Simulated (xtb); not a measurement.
**Calculation of the molecule and its ions, with input and output: C₂H₃BrFGa**

C₂H₃BrFGa, SMILES C=[CH][Ga]([F])[Br], computed with GFN2-xTB (xtb 6.7.1).

The geometry was optimised with GFN2-xTB.

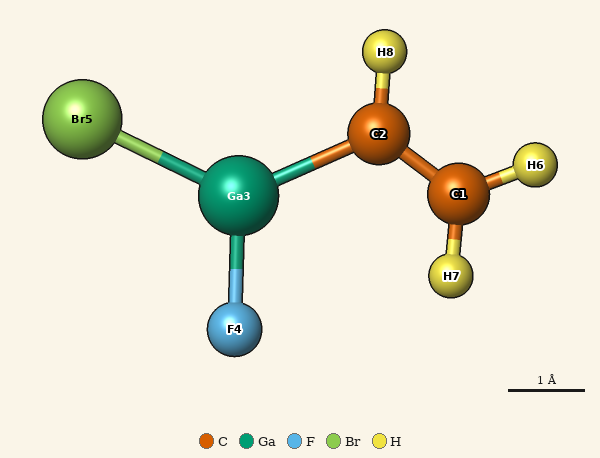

The input geometry (ball-and-stick view, seen on its broad side; atoms are numbered from 1 in the order of the input). Sticks mark near contacts.

Input (input.xyz):
```
8
start
C     -0.94234000    -0.54684000     1.03127300
C      0.10505000     0.20656300     0.75108900
Ga     0.72237100     0.35566400    -1.16995200
F     -0.21956800    -0.56237600    -2.34543200
Br     2.46921200     1.53883400    -2.07357200
H     -1.31385300    -0.66104800     2.04067000
H     -1.47826700    -1.08622800     0.26040600
H      0.65739400     0.75542100     1.50551700
```

File .CHRG:
```
0
```

File .UHF:
```
0
```

Launched with:
```bash
xtb --acc 10 --gfn2 --vipea -- input.xyz > out.txt
```

The program's output:
```
* xtb version 6.7.1
   ID    Z sym.   atoms
    1    6 C      1, 2
    2   31 Ga     3
    3    9 F      4
    4   35 Br     5
    5    1 H      6-8

           -------------------------------------------------
          |                Calculation Setup                |
           -------------------------------------------------

          program call               : xtb --acc 10 --gfn2 --vipea -- input.xyz
          coordinate file            : input.xyz
          omp threads                :                     1

           -------------------------------------------------
          |                 G F N 2 - x T B                 |
           -------------------------------------------------

      * Hamiltonian:
        H0-scaling (s, p, d)           1.850000    2.230000    2.230000
        zeta-weighting                 0.500000
      * Dispersion:
        s8                             2.700000
        a1                             0.520000
        a2                             5.000000
        s9                             5.000000
      * Repulsion:
        kExp                           1.500000    1.000000
        rExp                           1.000000
      * Coulomb:
        alpha                          2.000000
        third order                    shell-resolved
        anisotropic                    true
        a3                             3.000000
        a5                             4.000000
        cn-shift                       1.200000
        cn-exp                         4.000000
        max-rad                        5.000000

          ...................................................
          :                      SETUP                      :
          :.................................................:
          :  # basis functions                  35          :
          :  # atomic orbitals                  33          :
          :  # shells                           15          :
          :  # electrons                        28          :
          :  max. iterations                   250          :
          :  Hamiltonian                  GFN2-xTB          :
          :  restarted?                      false          :
          :  GBSA solvation                  false          :
          :  PC potential                    false          :
          :  electronic temp.          300.0000000     K    :
          :  accuracy                   10.0000000          :
          :  -> integral cutoff          0.2000000E+02      :
          :  -> integral neglect         0.1000000E-06      :
          :  -> SCF convergence          0.1000000E-04 Eh   :
          :  -> wf. convergence          0.1000000E-02 e    :
          :  Broyden damping             0.4000000          :
          :  net charge                          0          :
          :  unpaired electrons                  0          :
          ...................................................

 iter      E             dE          RMSdq      gap      omega  full diag
   1    -15.9915490 -0.159915E+02  0.131E+01    4.19       0.0  T
   2    -16.0156323 -0.240832E-01  0.812E+00    3.90       1.0  T
   3    -16.0060614  0.957086E-02  0.381E+00    4.01       1.0  T
   4    -16.0096302 -0.356883E-02  0.214E+00    3.92       1.0  T
   5    -16.0241448 -0.145145E-01  0.101E+00    3.99       1.0  T
   6    -16.0243149 -0.170170E-03  0.722E-01    3.98       1.0  T
   7    -16.0247817 -0.466729E-03  0.387E-01    3.99       1.0  T
   8    -16.0248593 -0.776626E-04  0.218E-01    3.98       1.0  T
   9    -16.0249176 -0.582389E-04  0.626E-02    3.98       1.0  T
  10    -16.0249186 -0.992241E-06  0.208E-02    3.97       1.7  T
  11    -16.0249191 -0.573472E-06  0.111E-02    3.98       3.2  T
  12    -16.0249192 -0.972442E-07  0.641E-03    3.98       5.5  T
  13    -16.0249193 -0.291469E-07  0.183E-03    3.98      19.3  T

   *** convergence criteria satisfied after 13 iterations ***

         #    Occupation            Energy/Eh            Energy/eV
      -------------------------------------------------------------
         1        2.0000           -0.8522981             -23.1922
       ...           ...                  ...                  ...
         8        2.0000           -0.4938420             -13.4381
         9        2.0000           -0.4936284             -13.4323
        10        2.0000           -0.4812407             -13.0952
        11        2.0000           -0.4741887             -12.9033
        12        2.0000           -0.4491312             -12.2215
        13        2.0000           -0.4461117             -12.1393
        14        2.0000           -0.4404817             -11.9861 (HOMO)
        15                         -0.2943814              -8.0105 (LUMO)
        16                         -0.2785331              -7.5793
        17                         -0.1445681              -3.9339
        18                         -0.0529250              -1.4402
        19                         -0.0147497              -0.4014
       ...                                ...                  ...
        33                          2.2653375              61.6430
      -------------------------------------------------------------
                  HL-Gap            0.1461003 Eh            3.9756 eV
             Fermi-level           -0.3674315 Eh           -9.9983 eV

 SCC (total)                   0 d,  0 h,  0 min,  0.015 sec
 SCC setup                      ...        0 min,  0.000 sec (  1.043%)
 Dispersion                     ...        0 min,  0.000 sec (  0.478%)
 classical contributions        ...        0 min,  0.000 sec (  0.166%)
 integral evaluation            ...        0 min,  0.002 sec ( 13.453%)
 iterations                     ...        0 min,  0.009 sec ( 58.850%)
 molecular gradient             ...        0 min,  0.004 sec ( 23.722%)
 printout                       ...        0 min,  0.000 sec (  2.047%)

         :::::::::::::::::::::::::::::::::::::::::::::::::::::
         ::                     SUMMARY                     ::
         :::::::::::::::::::::::::::::::::::::::::::::::::::::
         :: total energy             -15.907132575846 Eh    ::
         :: gradient norm              0.000045456136 Eh/a0 ::
         :: HOMO-LUMO gap              3.975591607549 eV    ::
         ::.................................................::
         :: SCC energy               -16.024917466304 Eh    ::
         :: -> isotropic ES            0.034646552983 Eh    ::
         :: -> anisotropic ES         -0.003443644789 Eh    ::
         :: -> anisotropic XC         -0.008669039630 Eh    ::
         :: -> dispersion             -0.004782121748 Eh    ::
         :: repulsion energy           0.117784890458 Eh    ::
         :: add. restraining           0.000000000000 Eh    ::
         :: total charge               0.000000000000 e     ::
         :::::::::::::::::::::::::::::::::::::::::::::::::::::

           -------------------------------------------------
          |        vertical delta SCC IP calculation        |
           -------------------------------------------------

 iter      E             dE          RMSdq      gap      omega  full diag
   1    -15.4658301 -0.154658E+02  0.286E+00    3.98       0.0  T
   2    -15.4628850  0.294510E-02  0.265E+00    4.00       1.0  T
   3    -15.4722743 -0.938928E-02  0.165E+00    3.98       1.0  T
   4    -15.4636111  0.866315E-02  0.158E+00    3.97       1.0  T
   5    -15.4753072 -0.116961E-01  0.127E+00    3.97       1.0  T
   6    -15.4771633 -0.185612E-02  0.110E+00    4.02       1.0  T
   7    -15.4800765 -0.291323E-02  0.832E-01    4.01       1.0  T
   8    -15.4335247  0.465518E-01  0.376E+00    4.03       1.0  T
   9    -15.4367440 -0.321925E-02  0.362E+00    4.03       1.0  T
  10    -15.4104092  0.263348E-01  0.445E+00    4.02       1.0  T
  11    -15.4819120 -0.715028E-01  0.613E-01    4.04       1.0  T
  12    -15.4818414  0.706152E-04  0.631E-01    4.05       1.0  T
  13    -15.4437639  0.380775E-01  0.329E+00    4.05       1.0  T
  14    -15.4819753 -0.382114E-01  0.314E-01    4.04       1.0  T
  15    -15.4818983  0.770223E-04  0.274E-01    4.04       1.0  T
  16    -15.4819659 -0.675432E-04  0.208E-01    4.04       1.0  T
  17    -15.4819952 -0.293611E-04  0.102E-01    4.04       1.0  T
  18    -15.4819957 -0.432361E-06  0.753E-02    4.04       1.0  T
  19    -15.4819983 -0.267816E-05  0.348E-02    4.04       1.0  T
  20    -15.4819998 -0.146443E-05  0.138E-02    4.04       2.6  T
  21    -15.4820001 -0.277899E-06  0.157E-03    4.04      22.5  T
  22    -15.4820001 -0.547201E-09  0.297E-03    4.04      11.9  T
     SCC iter.                  ...        0 min,  0.013 sec
     gradient                   ...        0 min,  0.004 sec
------------------------------------------------------------------------
empirical IP shift (eV):    4.8455
delta SCC IP (eV):    9.9281
------------------------------------------------------------------------
           -------------------------------------------------
          |        vertical delta SCC EA calculation        |
           -------------------------------------------------

 iter      E             dE          RMSdq      gap      omega  full diag
   1    -16.1501064 -0.161501E+02  0.106E+01    0.24       0.0  T
   2    -16.1859472 -0.358407E-01  0.793E+00    0.21       1.0  T
   3    -16.1279726  0.579746E-01  0.537E+00    0.29       1.0  T
   4    -16.1405135 -0.125409E-01  0.894E+00    0.07       1.0  T
   5    -16.2028620 -0.623485E-01  0.360E+00    0.60       1.0  T
   6    -16.2067044 -0.384247E-02  0.337E+00    0.56       1.0  T
   7    -16.2068274 -0.122930E-03  0.295E+00    0.59       1.0  T
   8    -16.2108440 -0.401666E-02  0.193E+00    0.46       1.0  T
   9    -16.2114018 -0.557789E-03  0.154E+00    0.40       1.0  T
  10    -16.2121370 -0.735208E-03  0.822E-01    0.31       1.0  T
  11    -16.2122216 -0.846051E-04  0.647E-01    0.29       1.0  T
  12    -16.2123082 -0.865818E-04  0.431E-01    0.27       1.0  T
  13    -16.2123818 -0.736137E-04  0.110E-01    0.23       1.0  T
  14    -16.2123863 -0.452039E-05  0.429E-02    0.21       1.0  T
  15    -16.2123860  0.297131E-06  0.512E-02    0.21       1.0  T
  16    -16.2123868 -0.808727E-06  0.269E-02    0.22       1.3  T
  17    -16.2123871 -0.284044E-06  0.759E-03    0.22       4.7  T
  18    -16.2123872 -0.274728E-07  0.283E-04    0.22     124.9  T
     SCC iter.                  ...        0 min,  0.010 sec
     gradient                   ...        0 min,  0.005 sec
------------------------------------------------------------------------
empirical EA shift (eV):    4.8455
delta SCC EA (eV):    0.2558
------------------------------------------------------------------------
           -------------------------------------------------
          |                Property Printout                |
           -------------------------------------------------

    * Orbital Energies and Occupations

         #    Occupation            Energy/Eh            Energy/eV
      -------------------------------------------------------------
         1        2.0000           -0.6770768             -18.4242
       ...           ...                  ...                  ...
         3        2.0000           -0.4554362             -12.3931
         4        2.0000           -0.3979196             -10.8279
         5        2.0000           -0.3561420              -9.6911
         6        2.0000           -0.3315875              -9.0230
         7        2.0000           -0.3127442              -8.5102
         8        2.0000           -0.2947027              -8.0193
         9        2.0000           -0.2942485              -8.0069
        10        2.0000           -0.2792696              -7.5993
        11        2.0000           -0.2621854              -7.1344
        12        2.0000           -0.2567980              -6.9878
        13        2.0000           -0.2517384              -6.8502
        14        2.0000           -0.2357613              -6.4154
        15        0.9857           -0.0797299              -2.1696 (HOMO)
        16        0.0143           -0.0716893              -1.9508 (LUMO)
        17                          0.0513141               1.3963
        18                          0.1469637               3.9991
        19                          0.1843840               5.0173
        20                          0.2031729               5.5286
        21                          0.2159498               5.8763
        22                          0.2206412               6.0040
        23                          0.2352311               6.4010
        24                          0.2445812               6.6554
        25                          0.3058560               8.3228
        26                          0.3095553               8.4234
       ...                                ...                  ...
        33                          2.4545534              66.7918
      -------------------------------------------------------------
                  HL-Gap            0.0080406 Eh            0.2188 eV
             Fermi-level           -0.1167276 Eh           -3.1763 eV

     #   Z          covCN         q      C6AA      α(0)
     1   6 C        2.867    -0.072    29.792     8.947
     2   6 C        2.762    -0.117    30.940     9.109
     3  31 Ga       2.400    -0.082   220.958    33.335
     4   9 F        0.692    -0.366    13.114     4.276
     5  35 Br       0.816    -0.310   193.461    22.425
     6   1 H        0.925    -0.040     3.848     3.067
     7   1 H        0.925     0.013     2.835     2.633
     8   1 H        0.925    -0.027     3.570     2.955

 Mol. C6AA /au·bohr⁶  :       2334.246784
 Mol. C8AA /au·bohr⁸  :     127514.370498
 Mol. α(0) /au        :         86.747335

Wiberg/Mayer (AO) data.
largest (>0.10) Wiberg bond orders for each atom

 ---------------------------------------------------------------------------
     #   Z sym  total        # sym  WBO       # sym  WBO       # sym  WBO
 ---------------------------------------------------------------------------
     1   6 C    3.976 --     2 C    1.953     7 H    0.966     6 H    0.962
     2   6 C    3.776 --     1 C    1.953     8 H    0.945     3 Ga   0.766
     3  31 Ga   3.141 --     5 Br   1.156     4 F    1.071     2 C    0.766
     4   9 F    1.129 --     3 Ga   1.071
     5  35 Br   1.259 --     3 Ga   1.156
     6   1 H    0.994 --     1 C    0.962
     7   1 H    1.000 --     1 C    0.966
     8   1 H    0.999 --     2 C    0.945
 ---------------------------------------------------------------------------

Topologies differ in total number of bonds
Writing topology from bond orders to xtbtopo.mol

molecular dipole:
                 x           y           z       tot (Debye)
 q only:       -1.274      -0.555       2.489
   full:       -2.885      -1.595       3.635      12.473
molecular quadrupole (traceless):
                xx          xy          yy          xz          yz          zz
 q only:        1.065      -7.018       7.295       8.590       3.119      -8.360
  q+dip:       -6.405     -18.839      10.659      21.790      12.072      -4.254
   full:       -6.689     -19.799      10.873      21.796      11.923      -4.184

           -------------------------------------------------
          | TOTAL ENERGY              -16.094600473169 Eh   |
          | GRADIENT NORM               0.068026537126 Eh/α |
          | HOMO-LUMO GAP               0.218795261510 eV   |
           -------------------------------------------------

------------------------------------------------------------------------
------------------------------------------------------------------------
 total:
 *  cpu-time:     0 d,  0 h,  0 min,  0.073 sec
 * ratio c/w:     0.972 speedup
 SCF:
 *  cpu-time:     0 d,  0 h,  0 min,  0.050 sec
 * ratio c/w:     0.968 speedup
```

Standard error:
```
normal termination of xtb
```

Summary:

```json
{"quantity": "outcome", "value": "converged"}
{"quantity": "electrons treated", "value": "28"}
{"quantity": "total energy", "value": "−15.907133 hartree"}
{"quantity": "dispersion energy", "value": "−0.004782 hartree"}
{"quantity": "basis functions", "value": "35"}
{"quantity": "hardware", "value": "1 thread of Intel Xeon @ 2.50GHz (Skylake/Cascade Lake), 189 GiB of memory available, shared host"}
{"quantity": "peak memory", "value": "0.073 GiB"}
```

Settings noted for this run: method = gfn2-xtb; task = vipea; x = {"accuracy": 10}; geo = {"prev": "A"}. These settings are looser than, or depart from, a standard set-up, so the numbers are not reference values for this system.
